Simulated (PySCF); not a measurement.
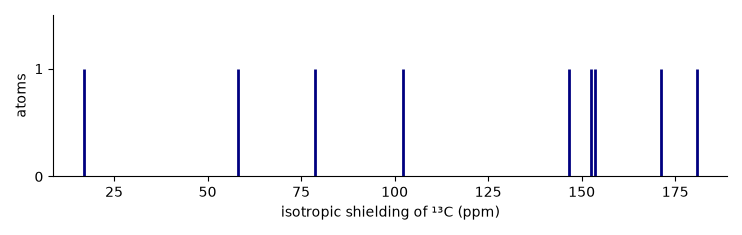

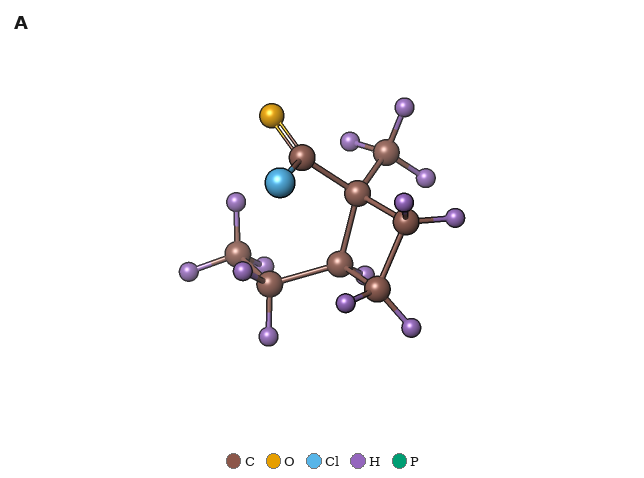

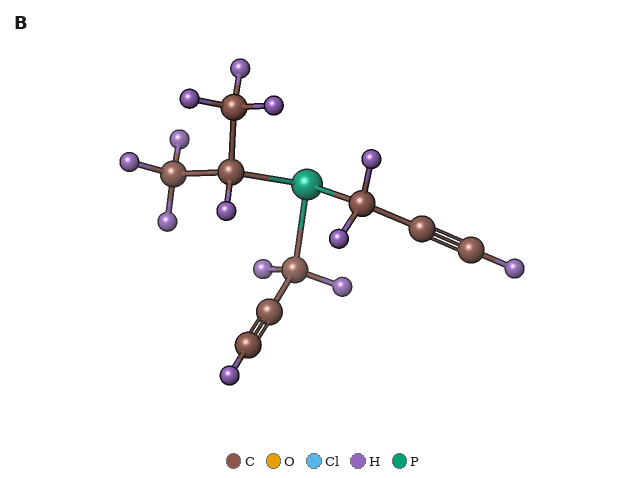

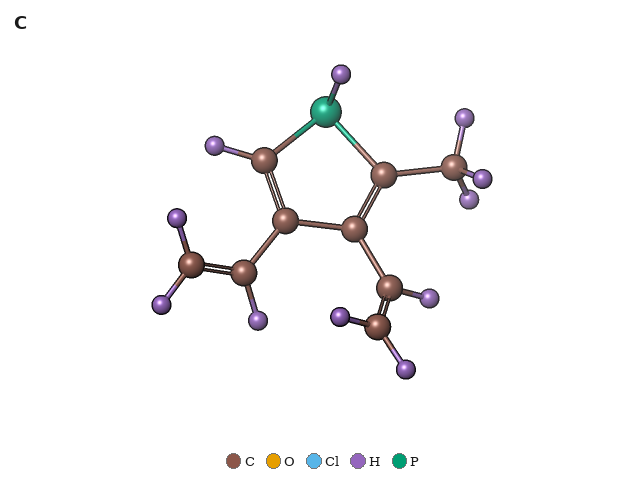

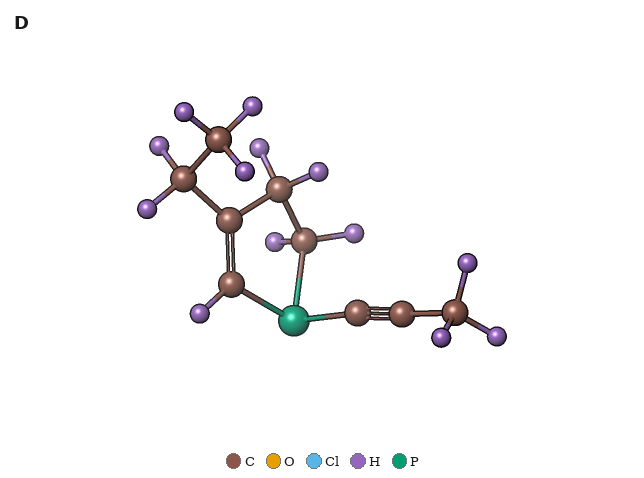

The sticks are computed shieldings of one of the molecules, for one fixed geometry (GFN2-xTB) with near-equal lines merged to their mean. Low shielding means a high chemical shift. Method: GIAO PBE0/pcSseg-1 NMR shielding, non-relativistic, gas phase (PySCF 2.14.0).

Match the spectrum to a structure.

Answer. D, `CC#CP1C=C(CC)CC1`. Its 9 C atoms give lines at 16.9, 58.0, 78.8, 102.2, 146.6, 152.6, 153.4, 171.2, 180.7 ppm.

The geometry is semi-empirical. Around P such bond lengths and angles can be off by a tenth of an ångström or more and by several degrees, and values that hang on the shape move with them.

Timing: 4 timed runs behind this (PBE0/pcSseg-1 NMR shielding; inputs of 21 to 23 atoms) took 2.3 to 3.5 min of wall time each, on one thread (processor not recorded).
